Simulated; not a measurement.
# H6InNO2: the cost of one run

Program: an electronic-structure code. Level of theory: RKS B3LYP-D4/def2-SVP. These are calculated values, not measurements.

## (1) Starting point

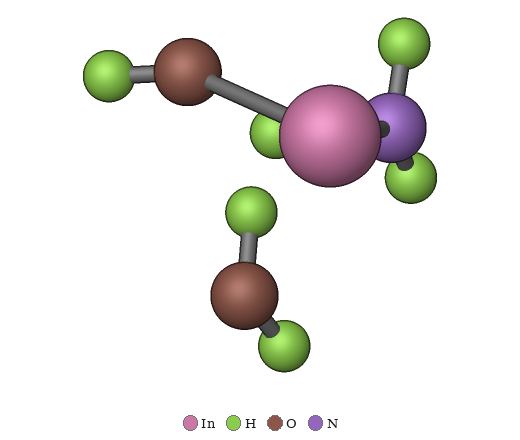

Start, viewed from a chosen angle; indium pink, hydrogen green, oxygen brown, nitrogen purple.

Structure file:

```xyz
10

In    1.4676   -1.3735    0.1719
H    -0.5907   -0.4087   -0.0521
O    -1.0130   -1.1904   -0.5540
O     0.1043   -0.1546    1.6062
H    -0.0294    0.3407    0.2850
N     0.7346    0.8484   -0.6888
H    -1.3793   -0.8450   -1.3707
H    -0.6553   -0.1198    2.1871
H     1.2351    1.5977   -0.2212
H     0.1261    1.3052   -1.3634
```

## (2) A restrained relaxation towards end A

Springs on the bonds that form and break draw the guess towards this end; the thresholds are loose.

Input file input.yaml:

```yaml
crystal:
  periodic: [false, false, false]
  atoms:
    - { symbol: In, position_ang: [1.4676, -1.3735, 0.1719] }
    - { symbol: H, position_ang: [-0.5907, -0.4087, -0.0521] }
    - { symbol: O, position_ang: [-1.013, -1.1904, -0.554] }
    - { symbol: O, position_ang: [0.1043, -0.1546, 1.6062] }
    - { symbol: H, position_ang: [-0.0294, 0.3407, 0.285] }
    - { symbol: "N", position_ang: [0.7346, 0.8484, -0.6888] }
    - { symbol: H, position_ang: [-1.3793, -0.845, -1.3707] }
    - { symbol: H, position_ang: [-0.6553, -0.1198, 2.1871] }
    - { symbol: H, position_ang: [1.2351, 1.5977, -0.2212] }
    - { symbol: H, position_ang: [0.1261, 1.3052, -1.3634] }
basis:
  gaussian: { orbitals: def2-SVP }
hamiltonian:
  xc: b3lyp
  dispersion: d4
relax:
  f_tol: 0.15
  max_steps: 25
  restrain:
    - { distance: [0, 5], at: 3.43, k: 30.0 }
    - { distance: [4, 1], at: 1.92, k: 30.0 }
    - { distance: [0, 1], at: 1.73, k: 30.0 }
    - { distance: [4, 5], at: 1.02, k: 30.0 }
```

The run is started by

```console
$ dft run input.yaml --threads 2 --pin off --max-ram 3072MiB --backend cpu --events-out ev --progress --plain --runs-dir out
```

Q: Estimate wall time and peak memory on 2 threads of Arm Neoverse V2, shared host.

About 31 s, with a peak of 0.22 GiB.
